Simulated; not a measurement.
# Calculations on ZrCo2P17

### Relaxation

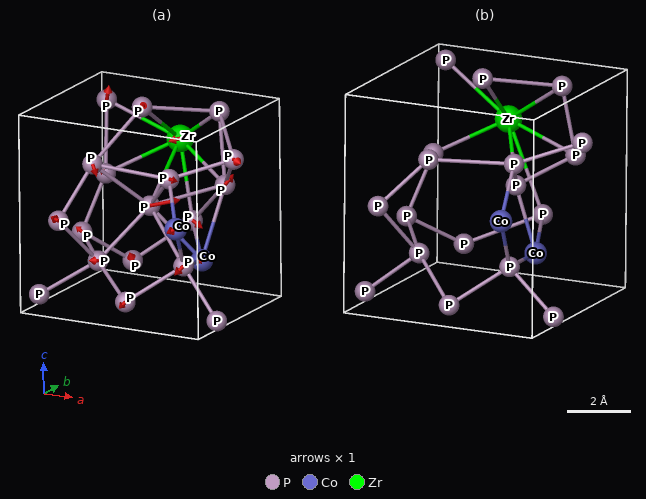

The structure of an amorphous cell of composition ZrCo$_{2}$P$_{17}$ (coarse preliminary run) before (left) and after (right) a relaxation, at one scale. The red arrows give the displacements (the part carried along by the change of the cell is left out), at their true length.

A ball-and-stick model of the cell of the calculation (origin shifted), seen slightly off an axis.

Case: the quenched liquid.

All numbers below come from DFT PBE, scalar-relativistic, plane waves, PAW.

Input file:
```yaml
crystal:
  lattice:
    - [6.23029, -0.042062, -0.137218]
    - [-0.042062, 6.584558, -0.075819]
    - [-0.137218, -0.075819, 6.509923]
  atoms:
    - { symbol: P, position: [0.1102689337, 0.8835964818, 0.986475945] }
    - { symbol: P, position: [0.3980882558, 0.0473568628, 0.0892826526] }
    - { symbol: P, position: [0.5886649232, 0.6626271092, 0.7535541901] }
    - { symbol: P, position: [0.1952253218, 0.8664659009, 0.5617733473] }
    - { symbol: P, position: [0.6996324669, 0.8956397713, 0.5157091145] }
    - { symbol: P, position: [0.8498102186, 0.1227197568, 0.2642946259] }
    - { symbol: P, position: [0.6667763816, 0.3824295187, 0.4063344048] }
    - { symbol: P, position: [0.4095776624, 0.8037988574, 0.3265010424] }
    - { symbol: P, position: [0.6902893481, 0.8619238835, 0.0101391974] }
    - { symbol: P, position: [0.5766678861, 0.259774924, 0.8611883091] }
    - { symbol: P, position: [0.1779332483, 0.3510435057, 0.2365199564] }
    - { symbol: P, position: [0.4640295289, 0.5216849993, 0.1619896952] }
    - { symbol: P, position: [0.4797850694, 0.1757442467, 0.5715423715] }
    - { symbol: P, position: [0.9095799786, 0.0790668118, 0.7824510112] }
    - { symbol: P, position: [0.9584155738, 0.4852073399, 0.6251568207] }
    - { symbol: P, position: [0.9493941538, 0.6881871237, 0.3858623922] }
    - { symbol: P, position: [0.2124572941, 0.3370341919, 0.8724646331] }
    - { symbol: Co, position: [0.2480702531, 0.6655131068, 0.8000505137] }
    - { symbol: Co, position: [0.1471921008, 0.1896685655, 0.5142962016] }
    - { symbol: Zr, position: [0.8741601464, 0.5238351533, 0.0204702514] }
  symmetry: { detect: false }
basis:
  ecutwfc: 420
kpoints:
  mp_grid: { grid: [2, 2, 2], shift: [0.5, 0.5, 0.5] }
hamiltonian:
  xc: pbe
scf:
  occupations: { method: gaussian, width: 0.1 }
  lower_state_search: "off"
output:
  forces: true
  stress: true
  eigenvalues: true
relax:
  adjacent_minimum: "off"
  f_tol: 0.04
  max_steps: 70
  cell: { stress_tol: 0.3 }
```

Command:
```bash
dft run input.yaml --threads 2 --pin off --max-ram 5120MiB --backend cpu --events-out ev --progress --plain --runs-dir out
```

### What changed between the two?

The atom that moves furthest relative to the cell is P14 (1.02 Å roughly along [3 2 0]). Largest moves by element: P 1.02 Å, Zr 0.41 Å, Co 0.38 Å. Cell: a 6.232 → 6.536 Å (+4.9 %), b 6.585 → 7.004 Å (+6.4 %), c 6.512 → 7.159 Å (+9.9 %), α 91.3° → 88.6°, β 92.5° → 91.5°, γ 90.7° → 87.9°. Volume +22.6 %. Among the contacts that change: P5–P14 2.420 → 3.817 Å, P12–Co18 2.851 → 3.881 Å, P1–Zr20 2.791 → 3.665 Å, P3–P15 2.750 → 3.619 Å. Near contacts open: P5–P14 (2.42 → 3.82 Å). Bond angles that change, for instance: P17–P14–Co19 60.3° → 97.6°, P1–Co18–P15 106.4° → 138.9°, Co19–P14–Zr20 96.9° → 125.8°. The energy falls by 5.076 eV per cell of the calculation in 12 accepted moves (17 points after the start). Largest force component left free by the constraints: 2 eV/Å at the start, 0.034 eV/Å at the end. Pressure: 21.13 GPa at the start and −0.06 GPa at the end. The line search rejected the trial steps at points 9, 11, 13 of the run, counted from 0. The SCF was repeated twice at an unchanged geometry on a basis and grid sized afresh for the cell, which shifted the energy by 0.106 eV per cell of the calculation at most.

Limits of the set-up: the k-point mesh may be coarse for a cell with partly filled bands; the periodic images lie only 6.2 Å apart, so the values are limited by the cell's size.

### Dynamics

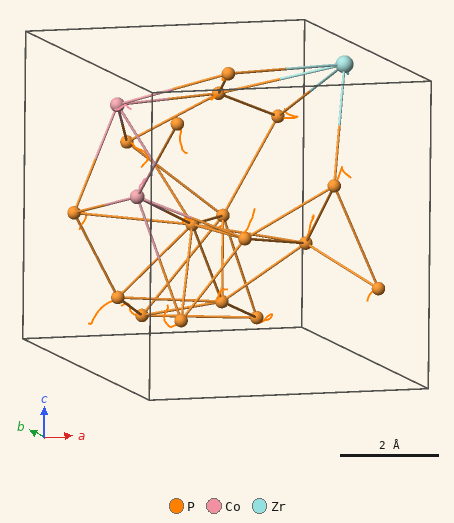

First-principles dynamics of an amorphous cell of composition ZrCo2P17 (20 atoms in the cell), 72 fs long. Lines trace each atom's path, in the colour of its element; spheres stand at the starting positions. Seen slightly off an axis in the simulation cell.

Level of theory: DFT PBE, scalar-relativistic, plane waves, PAW. Run with plane-wave cutoff 320 eV; k-point mesh 1 × 1 × 1; Fermi-Dirac smearing 0.127 eV; volume 1.05 times that of the reference cell; set temperature 1470 K; time step 3 fs.

Describe the motion.

In the second half of the run the atoms are, in the root-mean-square, this far from where they began (common drift taken out): P 0.46 Å, Co 0.36 Å, Zr 0.14 Å. The run lasts only 72 fs, too short to tell vibration from diffusion. Bond changes: 2 P–P bonds break between 54 fs and 63 fs; one P–P bond forms at about 72 fs.

Limits of the set-up: the cutoff lies below the recommended one; the periodic images lie only 6.2 Å apart, so the values are limited by the cell's size.

The run took 24 s on 2 threads of Intel(R) Xeon(R) Platinum 8259CL CPU @ 2.50GHz (Skylake/Cascade Lake) (shared host), peak memory 0.49 GiB.

### Dynamics

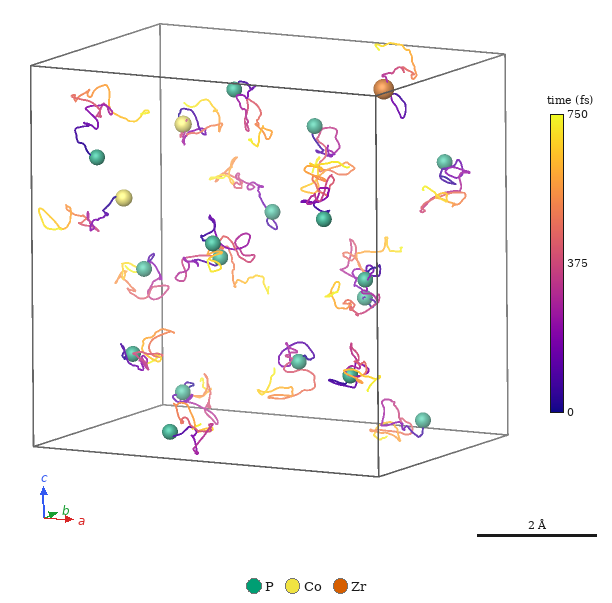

First-principles dynamics of an amorphous cell of composition ZrCo2P17 (20 atoms in the cell), 750 fs long. Lines trace each atom's path, coloured by time; spheres stand at the starting positions. Seen slightly off an axis in the simulation cell.

These are results of DFT PBE, scalar-relativistic, plane waves, PAW, not measurements. Set-up: plane-wave cutoff 420 eV; k-point mesh 1 × 1 × 1; Fermi-Dirac smearing 0.127 eV; volume 1.05 times that of the reference cell; set temperature 1470 K; time step 3 fs.

Input file:
```yaml
crystal:
  lattice:
    - [6.23029, -0.042062, -0.137218]
    - [-0.042062, 6.584558, -0.075819]
    - [-0.137218, -0.075819, 6.509923]
  atoms:
    - { symbol: P, position: [0.1423449159, 0.7757489034, 0.0687301608] }
    - { symbol: P, position: [0.3795254069, 0.0438845526, 0.0641161711] }
    - { symbol: P, position: [0.5574111727, 0.7045658547, 0.808373386] }
    - { symbol: P, position: [0.3696205743, 0.8736778658, 0.5494073946] }
    - { symbol: P, position: [0.6246062379, 0.902864778, 0.3413812468] }
    - { symbol: P, position: [0.8603119421, 0.1595647119, 0.2375932408] }
    - { symbol: P, position: [0.7943055177, 0.4561261691, 0.4512384288] }
    - { symbol: P, position: [0.3567700636, 0.5028647814, 0.4695854631] }
    - { symbol: P, position: [0.8104370099, 0.8499007857, 0.0400941764] }
    - { symbol: P, position: [0.4464502453, 0.3820241829, 0.9309296882] }
    - { symbol: P, position: [0.1909062605, 0.2638490186, 0.229537125] }
    - { symbol: P, position: [0.5517865686, 0.5834922154, 0.2027146067] }
    - { symbol: P, position: [0.4594708306, 0.1733222286, 0.5507801074] }
    - { symbol: P, position: [0.7917626395, 0.1469573864, 0.6438192782] }
    - { symbol: P, position: [0.8756538584, 0.8586541513, 0.7222558803] }
    - { symbol: P, position: [0.0660169546, 0.6873001202, 0.3961859222] }
    - { symbol: P, position: [0.1657437754, 0.0660766182, 0.7651371575] }
    - { symbol: Co, position: [0.2118450328, 0.6098949165, 0.7960502625] }
    - { symbol: Co, position: [0.1408069919, 0.3365720852, 0.6269253741] }
    - { symbol: Zr, position: [0.8707131961, 0.4066284943, 0.9629334792] }
  symmetry: { detect: false }
basis:
  ecutwfc: 420
  xc_grid: 1
kpoints:
  mp_grid: { grid: [1, 1, 1], shift: [0.25, 0.25, 0.25] }
hamiltonian:
  xc: pbe
scf:
  occupations: { method: fermi_dirac, width: 0.1267 }
  lower_state_search: "off"
  convergence: { dr2_threshold: 1.0e-05 }
output:
  forces: true
  stress: true
md:
  timestep: 3.0
  n_steps: 250
  ensemble: nvt_langevin
  friction: 0.03
  temperature: 1470.0
  initial_velocities: maxwell_boltzmann
  seed: 55328
```

Launched with:
```bash
dft run input.yaml --threads 2 --pin off --max-ram 5120MiB --backend cpu --events-out ev --progress --plain --runs-dir out
```

Question: What do the traces tell about the motion?

Answer: In the second half of the run the atoms are, in the root-mean-square, this far from where they began (common drift taken out): P 0.96 Å, Co 0.86 Å, Zr 0.70 Å. That is a large part of the typical shortest distance between atoms in the first frame, about 2.1 Å and still growing: the atoms leave their places as in a liquid. Bond changes: 4 P–P contacts open and close in turn; 23 P–P bonds form between 183 fs and 726 fs; 24 P–P bonds break between 192 fs and 732 fs.

Limits of the set-up: the periodic images lie only 6.2 Å apart, so the values are limited by the cell's size.

The run took 4.8 min on 2 threads of Intel(R) Xeon(R) Platinum 8259CL CPU @ 2.50GHz (Skylake/Cascade Lake), with other jobs on the host, peak memory 0.57 GiB.
